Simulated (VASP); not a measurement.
System: BeTe, space group F-43m, 2 atoms in the cell, zincblende type, hydrostatic strain −3.0%.

```cif
data_structure
_symmetry_space_group_name_H-M 'F-43m'
_symmetry_Int_Tables_number 216
_cell_length_a 5.4875
_cell_length_b 5.4875
_cell_length_c 5.4875
_cell_angle_alpha 90.000
_cell_angle_beta 90.000
_cell_angle_gamma 90.000
_cell_volume 165.25
loop_
_atom_site_label
_atom_site_type_symbol
_atom_site_symmetry_multiplicity
_atom_site_Wyckoff_symbol
_atom_site_fract_x
_atom_site_fract_y
_atom_site_fract_z
_atom_site_occupancy
Be1 Be 4 a 0.00000 0.00000 0.00000 1
Te1 Te 4 d 0.25000 0.25000 0.75000 1
```

Computed with VASP: DFT, PBE, plane waves, PAW, 8×8×8 k mesh.

Predict the main features of the density of states.

There is a gap; over the k points computed it is 1.77 eV (indirect; the smallest direct gap is 3.53 eV). The upper group of valence states starts about 6.1 eV under the valence-band top (which lies at −0.4 eV on this axis), with a gap beneath it; it holds about 6 electrons a cell.

The cell is at 7 GPa in this functional. Spin-orbit coupling is left out, which matters for Te.

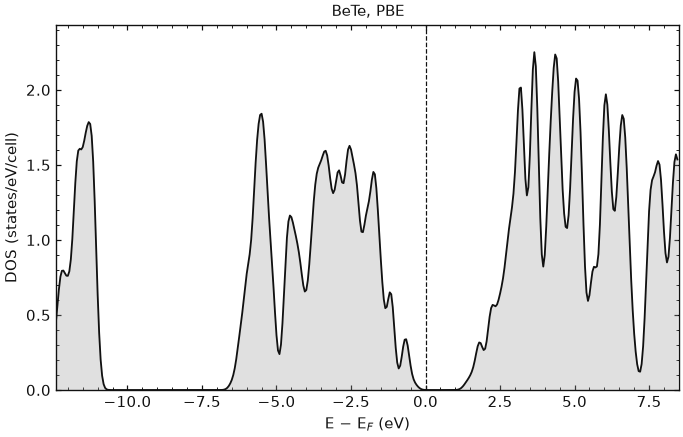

Density of states. Energies are counted from the Fermi level. The curve is built from the levels of the k mesh with Gaussians 0.3 eV wide, which also blur the band edges.

Timing: the PBE single point behind this (2 atoms in its input) needed 13 s on one MPI rank of Intel Xeon Platinum 8488C. The command was `mpirun -np 1 vasp_std`. The host was shared with other jobs.
